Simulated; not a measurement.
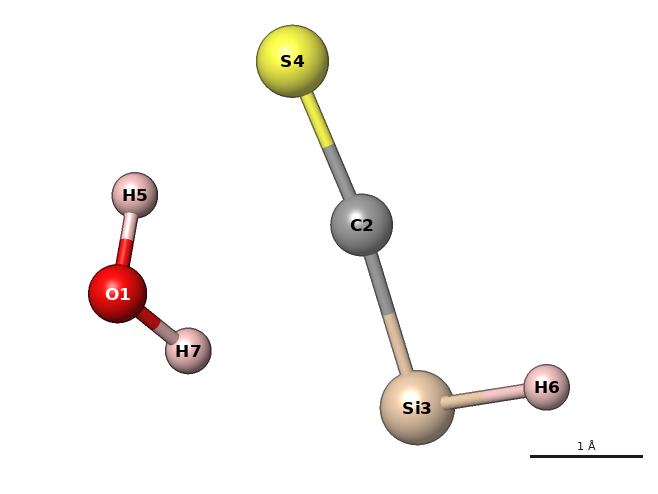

The species has charge −1 and is a spin singlet. The computed structure is the end point of a PBE0-D4/def2-TZVPD optimisation. No frequency run is at hand to confirm it as a minimum.

Find the hydrogen bonds (donors O, N, F, S or Cl) and give their geometry.

```tsv
D–H···A	D–H (Å)	H···A (Å)	angle (°)	kind
O1–H5···S4	0.97	2.59	141	intermolecular
```

The PBE0-D4/def2-TZVPD run behind this (7 atoms in its input) took 58 s of wall time on 2 threads of Arm Neoverse V2. The host was shared, so the time is rough. The program was a development build.
